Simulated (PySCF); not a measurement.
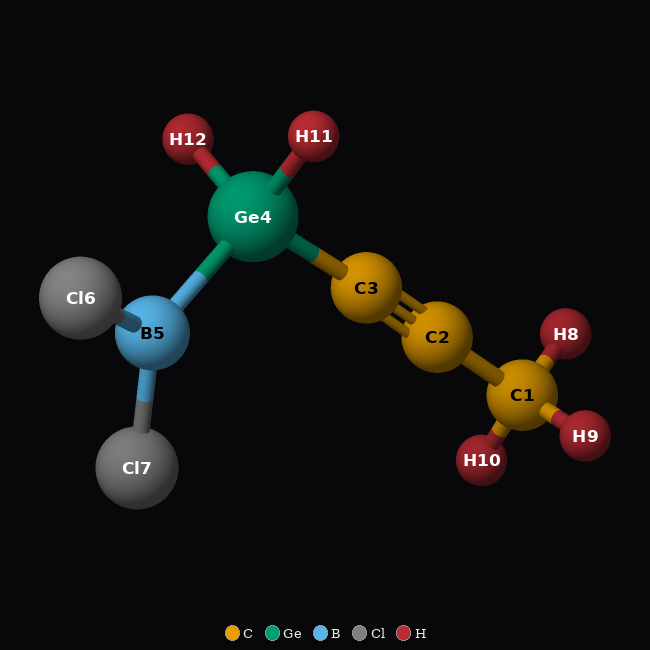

Computed geometry: GFN2-xTB optimisation. No frequency run is at hand to confirm it as a minimum. Properties computed with B3LYP/pcJ-1 (pcSseg-1 on Ge) indirect spin-spin coupling, non-relativistic, gas phase (PySCF 2.14.0). Isotopes: 11B, 13C, 1H.

Give the spin–spin coupling constants of these pairs, with the number of bonds between them: C3/B5, B5/H11, B5/H12, C2/B5.

| pair | bonds apart | J (Hz) |
| --- | --- | --- |
| C3, B5 | 2 | 6.2 |
| B5, H11 | 2 | 13.2 |
| B5, H12 | 2 | 12.4 |
| C2, B5 | 3 | 2.8 |

The geometry is semi-empirical. Around B, Ge such bond lengths and angles can be off by a tenth of an ångström or more and by several degrees, and values that hang on the shape move with them.

Cost: the PySCF run behind this (12 atoms in its input) took 3.8 min of wall time on one thread of Arm Neoverse V1, with a peak memory of 1.1 GiB. The host was shared with other jobs, which can slow a run.
